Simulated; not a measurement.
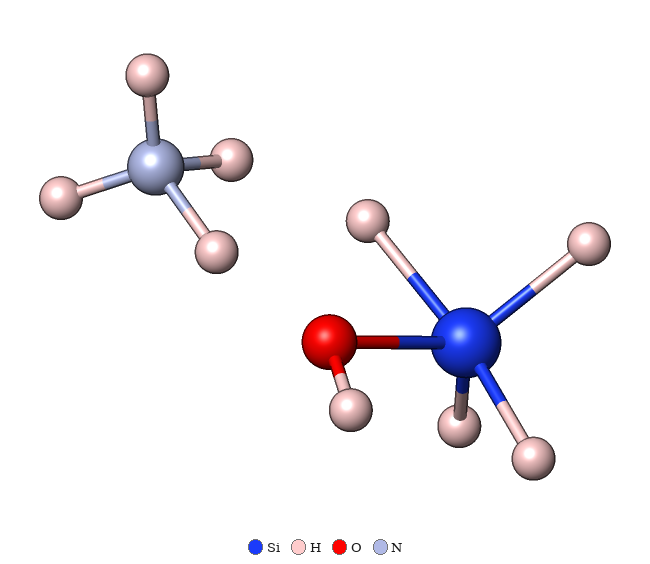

Sticks follow a distance rule. Harmonic vibrations computed with RKS PBE0-D4/def2-TZVP at a stationary point of the same level.

Question: How many imaginary frequencies does it have?

Answer: A first-order saddle point: one imaginary frequency, 351i cm⁻¹.

Question: How many vibrational modes are there, and where do they lie?

Answer: 30 modes: 351i, 66, 211, 318, 345, 390, 500, 500, 544, 713, 812, 931, 933, 1092, 1116, 1157, 1199, 1442, 1525, 1580, 1583, 1661, 1870, 2011, 2125, 2126, 2859, 3539, 3630, 3849 cm⁻¹.

The PBE0-D4/def2-TZVP vibrational analysis behind this (12 atoms in its input) took 28 s of wall time on 4 threads of AMD EPYC 9R45. The host was shared, so the time is rough. The program was a development build.
